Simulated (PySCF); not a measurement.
## Electronic structure of C₇H₆S (SMILES C#Cc1ccc(C)s1) in real space

```yaml
atoms:
  - { symbol: C, position_ang: [3.4934, -0.2281, -1.6938] }
  - { symbol: C, position_ang: [2.4449, -0.1542, -1.1100] }
  - { symbol: C, position_ang: [1.2212, -0.0694, -0.4396] }
  - { symbol: C, position_ang: [1.0067, 0.0158, 0.9076] }
  - { symbol: C, position_ang: [-0.3601, 0.0858, 1.2416] }
  - { symbol: C, position_ang: [-1.1877, 0.0539, 0.1614] }
  - { symbol: C, position_ang: [-2.6736, 0.1067, 0.1391] }
  - { symbol: S, position_ang: [-0.2871, -0.0642, -1.3175] }
  - { symbol: H, position_ang: [4.4153, -0.2917, -2.1893] }
  - { symbol: H, position_ang: [1.8069, 0.0278, 1.6261] }
  - { symbol: H, position_ang: [-0.7176, 0.1570, 2.2540] }
  - { symbol: H, position_ang: [-3.0215, 0.9676, -0.4316] }
  - { symbol: H, position_ang: [-3.0852, -0.7899, -0.3246] }
  - { symbol: H, position_ang: [-3.0563, 0.1824, 1.1544] }
```

Geometry: GFN2-xTB.

Theory: PBE0/def2-SVPD, SCF density, gas phase (PySCF).

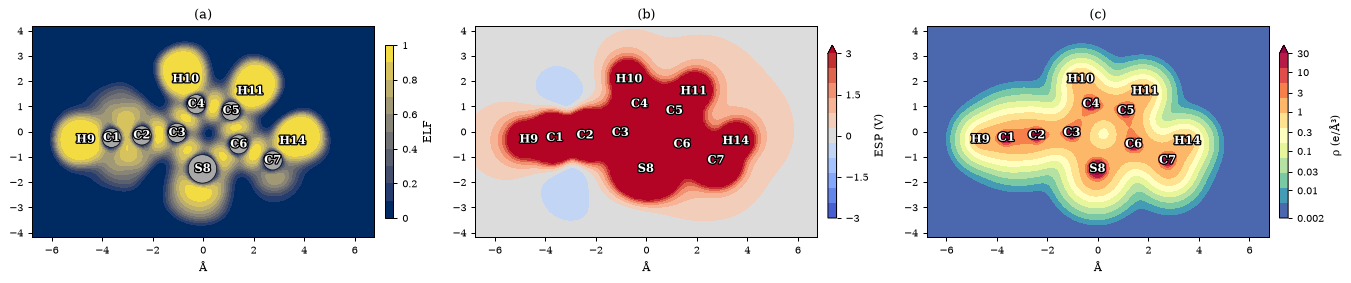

Figure 1. (a) electron localisation function; (b) molecular electrostatic potential; (c) total electron density on the plane of atoms C4, C5 and C6. Grey discs cover the atomic cores in the ELF map.

> Read the bonding off the picture.

The plane passes through C, S and H nuclei.
C–C (1.20 Å): ρ is about 2.7 e/Å³ halfway; the ELF peaks at about 0.85 between the atoms; a multiple bond.
C–S (1.74 Å): ρ at the midpoint is about 1.4 e/Å³; the ELF peaks at about 0.90 between the atoms, as expected for localised, covalent bonding.
C–H (1.05 Å): the density is about 2.1 e/Å³ at the midpoint; the ELF climbs to about 1 towards the hydrogen, as it does in any bond to H: a covalent bond by its length.
C–C (1.36 Å): ρ is about 2.2 e/Å³ halfway; the ELF peaks at about 0.95 between the atoms; a covalent bond.
The ELF also peaks beside S8, away from the bonds: lone-pair regions.
In this plane, outside the dense part of the molecule, the potential is most negative (−0.8 V) near C1.

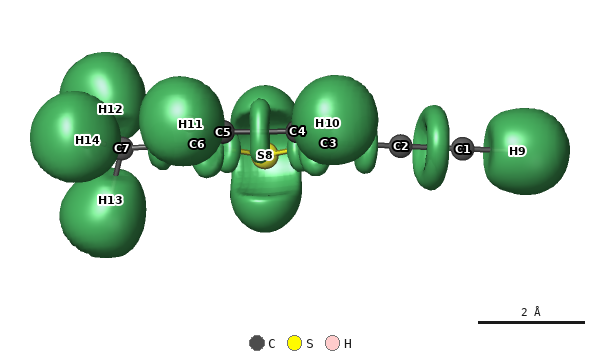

Figure 2. Isosurface of the electron localisation function at 0.85 (green), seen from one side. Core shells and regions of very low density are left out.

> Describe the localisation domains.

The ELF exceeds this value in six regions between bonded C–C atoms (shared pairs), two regions between bonded C–S atoms (shared pairs), six regions around hydrogen nuclei and one lobe on S, pointing away from the bonds (lone pairs, which may merge into one lobe).

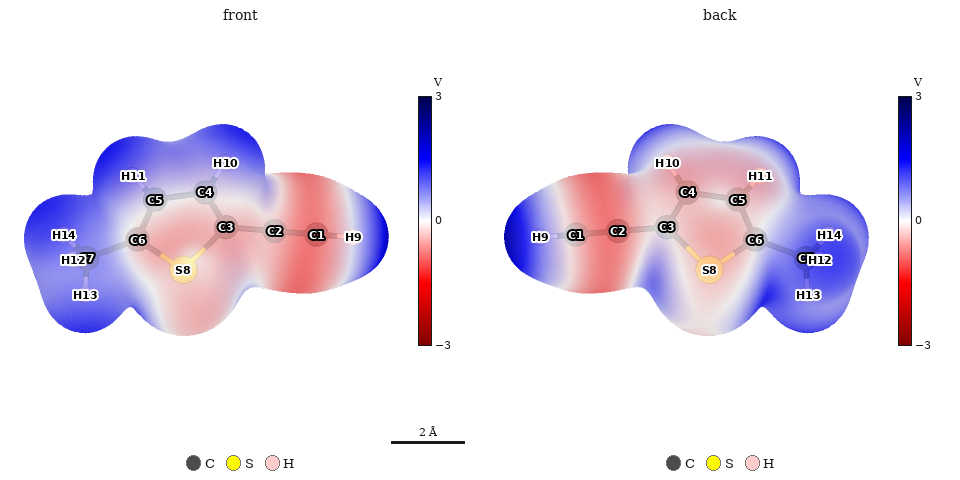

Figure 3. The electrostatic potential painted on the density surface at 0.004 e/bohr³, seen from the front and from behind; red is negative and blue positive.

> Which sites attract a positive test charge, and which a negative one?

A positive charge is drawn to the negative regions and a negative charge to the positive ones. The most negative region (about −0.9 V) lies over C1 and C2, the most positive (about +2.0 V) over H9.

> How polar is the molecule by this calculation?

Its dipole moment is 1.51 D.

Time and hardware: the TDDFT PBE0/def2-SVPD run behind this (14 atoms in its input) took 26 s of wall time on one thread of Intel Xeon 6975P-C, with a peak memory of 0.84 GiB. The host was shared, so the time is rough.
